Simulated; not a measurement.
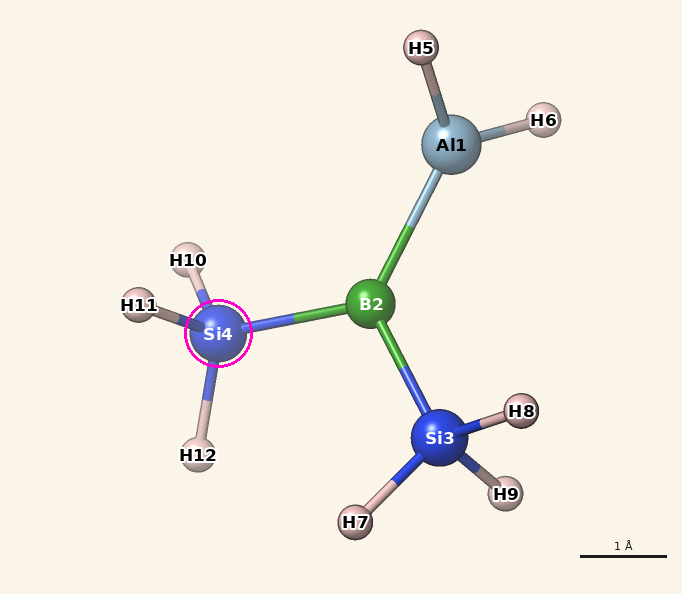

Orthographic view. Atoms fade into the background with distance from the viewer. Computed geometry: PBE0-D4/def2-TZVP optimisation. No frequency run is at hand to confirm it as a minimum.

Question: Name the neighbours of the circled atom.

Answer: The circled atom is Si4; it is bonded to B2, H10, H11, H12.

Question: What is the shortest path along bonds from the circled atom to H6?

Answer: Si4–B2–Al1–H6, 3 bonds; through space the two are 4.57 Å apart.

Question: Which atom is farthest from the viewer?

Answer: H10, 2.0 Å behind the mean position.

Question: Which atom is nearest the viewer?

Answer: H8, 2.0 Å in front of the mean position.

Time and hardware: the PBE0-D4/def2-TZVP relaxation behind this (12 atoms in its input) took 27 s of wall time on 4 threads of Arm Neoverse V1. The host was shared with other jobs. The program was a development build.
